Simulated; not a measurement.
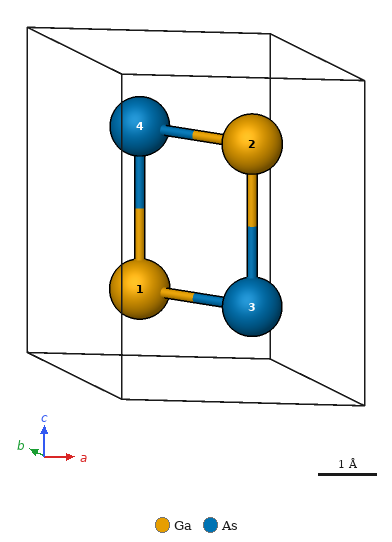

**Figure 1.** The structure as given in the input (ball-and-stick view of the cell of the calculation, seen slightly off an axis; atoms are numbered from 1 in the order of the input). An atom can appear more than once, as a periodic image. Near neighbours in the periodic cell (some may lie outside the picture): Ga has 5 As at 2.45 to 2.89 Å; As has 5 Ga at 2.45 to 2.89 Å.

**Run report: GaAs, single-point calculation**

System: GaAs (P6₃/mmc, 4 atoms in the cell).
Method: DFT, PBEsol, plane waves, PAW.

The structure was built on a prototype by a generator. The geometry comes from this level: r2SCAN.

Input file:
```yaml
crystal:
  lattice:
    - [4.249755535, 0.0, 0.0]
    - [-2.1248777675, 3.6803962531, 0.0]
    - [0.0, 0.0, 5.773240647]
  atoms:
    - { symbol: Ga, position: [0.3333333333, 0.6666666667, 0.25] }
    - { symbol: Ga, position: [0.6666666667, 0.3333333333, 0.75] }
    - { symbol: As, position: [0.6666666667, 0.3333333333, 0.25] }
    - { symbol: As, position: [0.3333333333, 0.6666666667, 0.75] }
kpoints:
  mp_grid: { grid: [6, 6, 4] }
hamiltonian:
  xc: pbesol
scf:
  occupations: { method: fermi_dirac, width: 0.02 }
  n_extra_bands: 5
  n_bands: 12
output:
  forces: true
  stress: true
  eigenvalues: true
```

Machine: 4 threads of Arm Neoverse N1, 60 GiB of memory available, shared host.

Command:
```bash
dft run input.yaml --threads 4 --pin off --max-ram 3686MiB --backend cpu --events-out ev --progress --plain --runs-dir out
```

Output:
```
Error: YAML parse error: error: line 18 column 3: unknown field `n_bands`, expected one of max_iter, algorithm, n_extra_bands, self_checks, convergence, lower_state_search, omitted_lower_state_checks, lower_solution_reach, mixing, occupations, eigensolver, initial_density, exx
  --> <input>:18:3
   |
16 |   occupations: { method: fermi_dirac, width: 0.02 }
17 |   n_extra_bands: 5
18 |   n_bands: 12
   |   ^ unknown field `n_bands`, expected one of max_iter, algorithm, n_extra_bands, self_checks, convergence, lower_state_search, omitted_lower_state_checks, lower_solution_reach, mixing, occupations, eigensolver, initial_density, exx
19 | output:
20 |   forces: true
   |
```

Outcome:

```json
{"quantity": "outcome", "value": "refused by the program"}
{"quantity": "space group (tolerance 0.01 Å)", "value": "P6₃/mmc (194)"}
```

What went wrong:

Some settings of this run were drawn to be unusual or wrong. The program refused the input: “YAML parse error: error: line 18 column 3: unknown field `n_bands`, expected one of max_iter, algorithm, n_extra_bands, self_checks, convergence, lower_state_search, omitted_lower_state_checks, lower_solution_reach, mixing, occupations, eigensolver, initial_density, exx --> <input>:18:3 | 16 | occupations: { method: …”

Timing: the run behind this (4 atoms in its input) lasted 0.03 s of wall time on 4 threads of Arm Neoverse N1. The machine was shared with other jobs. The program was a development build.
